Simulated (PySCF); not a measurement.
## Excited-state calculation of C2H5ClOSi

System: C2H5ClOSi.
Method: TDA PBE0/IGLO-II, vertical, gas phase, core orbitals frozen in the response (PySCF 2.14.0).

The geometry comes from this level: GFN2-xTB. It belongs to a series of runs on one base structure; here: PBE0/IGLO-II; 6 states, TDA; aux def2-qzvpp-jkfit.

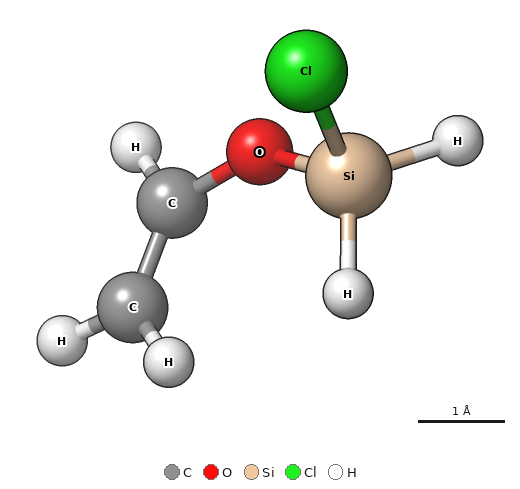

The structure as given in the input (ball-and-stick view, seen at a tilt). Bond lengths as drawn: Cl–Si 2.01 Å, C–C 1.32 Å, C–H 1.07 to 1.08 Å, C–O 1.35 Å, H–Si 1.45 to 1.46 Å and O–Si 1.62 Å.

## Results in brief

| quantity | value |
| --- | --- |
| outcome | converged |
| total energy | −903.735572 hartree |
| HOMO | −7.17 eV |
| LUMO | 0.21 eV |
| dipole moment | 1.19 D |
| mean polarisability | 56.14 a.u. |
| lowest excitation | 6.62 eV |
| hardware | 1 CPU thread, shared host |
| wall time | 9.6 s |
| peak memory | 0.65 GiB |

## Remarks

Settings chosen away from the usual ones: PBE0/IGLO-II; 6 states, TDA; aux def2-qzvpp-jkfit.

## The input
```
{"job": {"kind": "uv", "xc": "PBE0", "basis": "IGLO-II", "nstates": 6, "ntriplets": 0, "tda": true, "scf": {"aux": "def2-qzvpp-jkfit"}}, "charge": 0, "multiplicity": 1}
C     -1.751026     0.104914     0.235680
C     -0.910774     0.487945    -0.707198
O      0.413905     0.255122    -0.737107
Si     1.574891    -0.424185     0.162737
Cl     2.755770     1.051203     0.840229
H     -1.422272    -0.443550     1.100157
H     -2.795957     0.337920     0.163339
H     -1.235365     1.042057    -1.580564
H      1.088624    -1.177124     1.311563
H      2.291085    -1.229648    -0.811364
```

The first line tells a small driver script what to run in PySCF; the rest is the geometry in Å.

Run as:
```bash
OMP_NUM_THREADS=1 python <driver script> task.json out
```

## Output
```
final grid: 84160 points
cycle   1  E = -903.6571190663  dE =  6.120e-01  |g| = 6.766e-01  |ddm| = 2.503e+00
cycle   2  E = -903.5822408579  dE =  7.488e-02  |g| = 9.304e-01  |ddm| = 9.375e-01
cycle   3  E = -903.7322988090  dE = -1.501e-01  |g| = 1.280e-01  |ddm| = 6.056e-01
cycle   4  E = -903.7344812771  dE = -2.182e-03  |g| = 6.727e-02  |ddm| = 1.165e-01
cycle   5  E = -903.7355245048  dE = -1.043e-03  |g| = 1.413e-02  |ddm| = 4.947e-02
cycle   6  E = -903.7355689373  dE = -4.443e-05  |g| = 4.021e-03  |ddm| = 1.161e-02
cycle   7  E = -903.7355723119  dE = -3.375e-06  |g| = 7.000e-04  |ddm| = 3.036e-03
cycle   8  E = -903.7355724283  dE = -1.165e-07  |g| = 1.382e-04  |ddm| = 5.946e-04
cycle   9  E = -903.7355724326  dE = -4.287e-09  |g| = 4.227e-05  |ddm| = 1.315e-04
cycle  10  E = -903.7355724330  dE = -3.654e-10  |g| = 1.041e-05  |ddm| = 3.456e-05
converged SCF energy = -903.7355724330

Static polarisability (au): isotropic 56.138, principal 46.697 51.419 70.299

Singlet excitations
state   eV       nm        f      main configurations
  1   6.6209    187.3   0.04089   H->L+1 0.72, H->L 0.25
  2   6.8614    180.7   0.18475   H->L 0.52, H->L+1 0.23, H->L+2 0.20
  3   7.5741    163.7   0.00955   H->L+3 0.90
  4   7.7855    159.3   0.01833   H->L+4 0.44, H-1->L 0.40
  5   7.8025    158.9   0.00621   H->L+4 0.48, H-1->L 0.35
  6   8.0738    153.6   0.16920   H->L+2 0.51, H->L+5 0.16, H->L 0.10
```

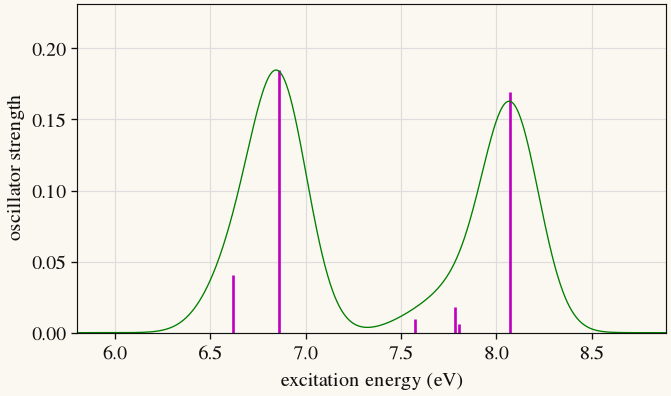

Computed excitations as sticks (degenerate states added up, dark ones marked on the axis), with a Gaussian envelope of 0.35 eV full width at half maximum, scaled to the tallest. Of the 6 states the lowest lies at 6.62 eV (f = 0.041); the strongest line is at 6.86 eV, or 181 nm (f = 0.185).

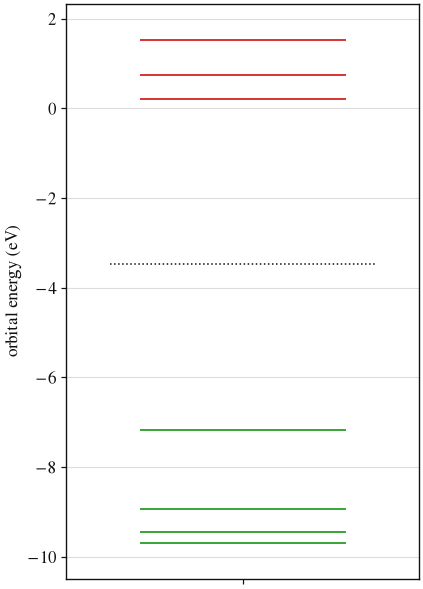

Orbital energies near the frontier; the dotted line parts filled from empty levels, and levels within 0.02 eV of each other stand side by side. Highest filled −7.17 eV, lowest empty 0.21 eV, 7.38 eV apart.

Hardware used: one thread of Arm Neoverse V2. The machine was shared with other jobs.
